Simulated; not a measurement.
Single-point calculation, with input and output: CmB₂

CmB₂ (P6/mmm, 3 atoms in the cell), computed with DFT PBE, scalar-relativistic, plane waves, PAW, no spin polarisation.

The structure was built on a prototype by a generator; it need not be a known phase. It belongs to a series of runs on one base structure; here: no spin polarisation.

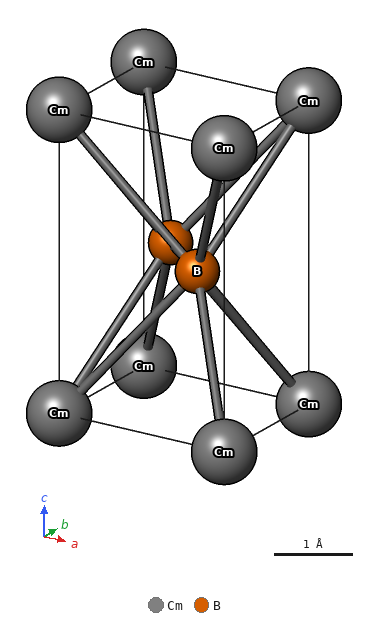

The input geometry (ball-and-stick view of the cell of the calculation, seen slightly off an axis).

## The input
```yaml
crystal:
  lattice:
    - [3.2702802462, 1.0e-10, 0.0]
    - [-1.6351401232, 2.8321457706, 0.0]
    - [0.0, 0.0, 3.9899536288]
  atoms:
    - { symbol: Cm, position: [0.0, 0.0, 0.0] }
    - { symbol: B, position: [0.3333333333, 0.6666666667, 0.5] }
    - { symbol: B, position: [0.6666666667, 0.3333333333, 0.5] }
basis:
  ecutwfc: 420
  ecutrho_ratio: 4
kpoints:
  mp_grid: { grid: [12, 12, 8] }
hamiltonian:
  xc: pbe
scf:
  occupations: { method: gaussian, width: 0.05 }
output:
  forces: true
  stress: true
  eigenvalues: true
```

Launch command:
```bash
dft run input.yaml --threads 2 --pin off --max-ram 3072MiB --backend cpu --events-out ev --progress --plain --runs-dir out
```

## What the program printed
```
band count auto-derived: 19 (N_el = 24.0; filled up to band 12; 16 by the electrons, moments and atoms)
Engine: dft, x86_64-unknown-linux-gnu
Pseudopotentials: kind: paw
Pseudopotential: Cm, paw, valence charge 18, recommended cutoff 420 eV (normal), Cm.paw
Pseudopotential: B, paw, valence charge 3, recommended cutoff 420 eV (normal), B.paw
Functional definition: PBE
  parameter kappa = 0.804
  parameter beta = 0.06672455060314922
  exchange = pbe_x(kappa = kappa, mu = beta*pi^2/3)
  correlation = pbe_c(beta = beta)
Crystal: 3 atoms, lattice volume = 36.955 Å³
Basis set: ecut = 420 eV, 745 PW (Γ), exchange–correlation on 48×48×54 points (8 copies of the dense FFT grid, shifted against one another)
Bands: 19, of which v1, the nominal top of the filled ones, is band 12 counted from 1 (11 counted from 0)
Symmetry: 24 space group operations
Space group: P6/mmm (ITA 191), of the structure as read, at distance tolerance 3.3e-5 Å
k-points: 95 of 1152
Non-local potential: Cm, projectors of the file, l = 0: 3, l = 1: 2, l = 2: 2, l = 3: 3
Non-local potential: B, projectors of the file, l = 0: 2, l = 1: 2, l = 2: 1
PAW form: soft (Blöchl's): semilocal exchange-correlation on the pseudo side does not see the compensation charge
PAW one-centre angular grid: Cm, 590 points (default); XC on 64 Gauss nodes
PAW one-centre angular grid: B, 110 points (default); XC on 64 Gauss nodes
Initial density: superposition of atomic densities (neutral atoms: chi_scale 0, normalization atom), corrected by the library's trained network
Initial wavefunctions: pseudopotential atomic-orbital guess
Functional: x = pbe(κ = 0.804, μ = 0.2195149727645171), c = pbe(β = 0.06672455060314922)
SCF iter   1: F=—  HF=-16503.568964 eV  |F-HF|=—  |Δ(HF+E_count)|=         —  Δρ=1.98e-2  dr2=6.59e-2  ethr=1.77e-3  ⟨swp⟩=4.6  Hψ=7634  notcnv=0
preconditioner: auto → none  [metal: Δε(μ)=0.002 eV  Ē_g=9.810 eV  σ=0.050 eV  W_gap=0.02  n_scr=8 (ndim 8)  ℏωp=28.7 eV  f_vac=0.000  D(μ)=11.70/eV (n_scr^D=272)  sad-step TF]
SCF iter   2: F=—  HF=-16503.578173 eV  |F-HF|=—  |Δ(HF+E_count)|=   9.21e-3  Δρ=1.27e-2  dr2=3.56e-2  ethr=2.75e-4  ⟨swp⟩=1.9  Hψ=2687  notcnv=0
SCF iter   3: F=—  HF=-16503.583694 eV  |F-HF|=—  |Δ(HF+E_count)|=   5.52e-3  Δρ=6.19e-3  dr2=9.55e-3  ethr=1.48e-4  ⟨swp⟩=2.0  Hψ=2008  notcnv=0  defer=1
SCF iter   4: F=—  HF=-16503.587170 eV  |F-HF|=—  |Δ(HF+E_count)|=   3.48e-3  Δρ=1.21e-2  dr2=2.41e-2  ethr=3.98e-5  ⟨swp⟩=1.1  Hψ=1773  notcnv=0  defer=1  recentre
SCF iter   5: F=—  HF=-16503.582626 eV  |F-HF|=—  |Δ(HF+E_count)|=   4.54e-3  Δρ=2.38e-3  dr2=1.74e-3  ethr=3.98e-5  ⟨swp⟩=1.0  Hψ=1703  notcnv=0  defer=1
SCF iter   6: F=—  HF=-16503.582428 eV  |F-HF|=—  |Δ(HF+E_count)|=   1.98e-4  Δρ=1.97e-4  dr2=2.07e-5  ethr=7.26e-6  ⟨swp⟩=1.0  Hψ=1703  notcnv=0  defer=1
SCF iter   7: F=—  HF=-16503.582431 eV  |F-HF|=—  |Δ(HF+E_count)|=   3.50e-6  Δρ=5.07e-5  dr2=6.03e-7  ethr=8.62e-8  ⟨swp⟩=2.0  Hψ=2069  notcnv=0  defer=5
SCF iter   8: F=-16503.582431 eV  HF=-16503.582431 eV  |F-HF|=3.44e-8  |Δ(HF+E_count)|=   3.51e-8  Δρ=1.69e-5  dr2=6.45e-8  ethr=4.17e-10  ⟨swp⟩=7.0  Hψ=7904  notcnv=0
SCF 1 converged in 8 iterations: F = -16503.582431 eV  dr2 = 6.45e-8
  greatest PAW one-centre occupation: 0.994 electrons in one spin orbital (limit 2), on the Cm atom at site 0 (counted from 0), in its partial waves of l = 0
```

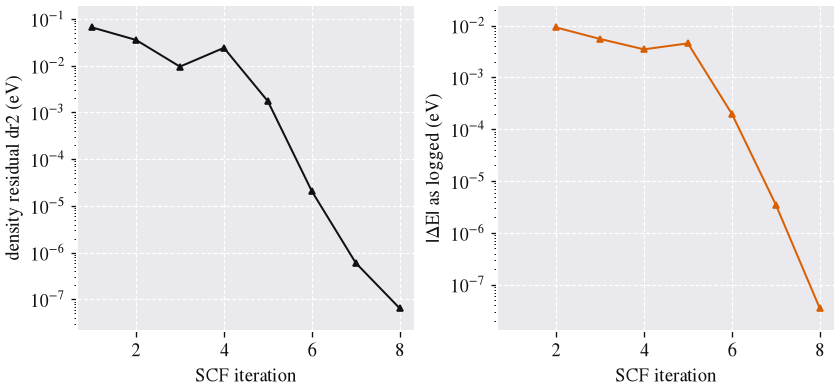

Convergence of the self-consistent field: density residual dr2 and size of the energy change against the SCF iteration. The residual comes down, with one marked jump up, by a factor of about 2.5, at step 4.

```
SCF converged after 8 iterations
Free energy (F): -16503.582431 eV
Harris-Foulkes:  -16503.582431 eV  (|F-HF|=3.44e-8)
Internal energy: -16503.567861 eV  (E = F + TS)
E sigma→0 (E₀):  -16503.575146 eV
Entropy (-TS):   -0.014571 eV (-4.857 meV/atom)
Fermi energy:    15.829002 eV
--- Per-component energies (eV) ---
  E_band       = 126.938753
  E_kinetic    = 460.170950
  E_local      = -1637.779628  (includes V_loc(G=0)·N_el)
  E_nonlocal   = 787.582371
  E_hartree    = 626.994694
  E_xc         = -243.700664
  E_vxc        = -273.069477  (∫ρ·V_xc dr)
  E_paw        = -14050.191688  (= ΣΔE_a)
  E_vpaw       = -463.947469  (= ΣTr[D̂ρ^β])
  E_aug_tail   = -0.000005  (compensation charges beyond the density's cutoff)
  E_ewald      = -2446.643890
  E_smearing   = -0.014571  (= −TS)
  E_closure    = -0.000000  (closes the sum)
  Σ components = -16503.582431   (vs F -16503.582431, Δ=0.00e0)
--- Forces (eV/Å), atoms counted from 1 ---
  atom   1  Cm     0.00000000    -0.00000000     0.00000000
  atom   2  B      0.00000000     0.00000000     0.00000000
  atom   3  B     -0.00000000    -0.00000000     0.00000000
  max |Σ_I F_I| component: 1.85e-17 eV/Å
--- Stress (GPa, compression-positive) ---
      -25.116588       0.000000      -0.000000
        0.000000     -25.116588       0.000000
       -0.000000       0.000000     -12.296797
  P = ⅓ Tr σ = -20.8433 GPa (-208.433 kbar)
--- Band table (eV; the first three rows and the last of 95) ---
  k-point 0: bands = ["-33.0977", "-3.7232", "-2.5467", "-2.5467", "4.7383", "14.2225", "14.8076", "14.9063", "15.1178", "15.1178", "15.5895", "15.5895", "15.6572", "15.6572", "16.3185", "16.8212", "21.8152", "21.8152", "22.3690"]
  k-point 1: bands = ["-33.0969", "-3.8121", "-2.5426", "-2.5426", "5.0279", "13.4609", "14.9072", "14.9345", "14.9345", "15.1263", "15.6881", "15.6881", "15.8882", "15.8882", "16.3185", "17.1034", "21.4697", "21.4697", "21.5024"]
  k-point 2: bands = ["-33.0950", "-4.0136", "-2.5326", "-2.5326", "5.7985", "12.2316", "14.7175", "14.7175", "14.9092", "15.3036", "15.7726", "15.7726", "16.3186", "16.4356", "16.4356", "17.7502", "20.2346", "20.2346", "20.7471"]
  k-point 94: bands = ["-32.9570", "-3.9497", "-3.9497", "-3.5700", "8.5902", "8.5902", "12.7749", "15.3432", "15.5039", "15.5039", "15.8615", "15.8615", "15.9342", "16.0231", "16.0231", "16.1278", "22.1148", "24.4136", "24.4136"]
```

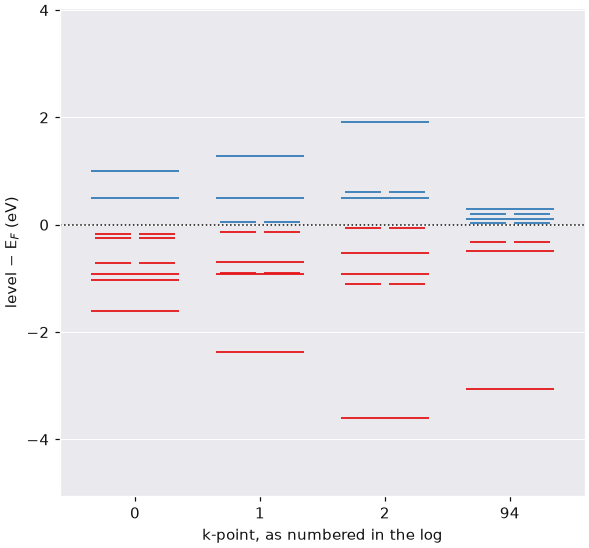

Kohn–Sham levels near the Fermi level (dotted) at the few k-points that the log prints; levels within 0.02 eV of each other stand side by side. The system is metallic on the full mesh.

## Summary

- outcome: converged
- space group (tolerance 0.01 Å): P6/mmm (191)
- electrons treated: 24
- free energy: −16503.5824 eV
- Fermi energy: 15.829 eV
- gap on the k-point mesh: none (metallic)
- pressure: −20.84 GPa
- largest force (length of the vector): under 0.001 eV/Å
- hardware: 2 threads of Intel Xeon @ 2.50GHz (Skylake/Cascade Lake), 64 GiB of memory available, shared host
- wall time: 2.1 s (CPU time 3.9 s)
- peak memory: 0.42 GiB

## Remarks

The f shell of Cm is treated without spin polarisation, U or localised f states, so volume, moduli and energies can differ much from those of the real material. Spin–orbit coupling is left out, which matters for Cm.
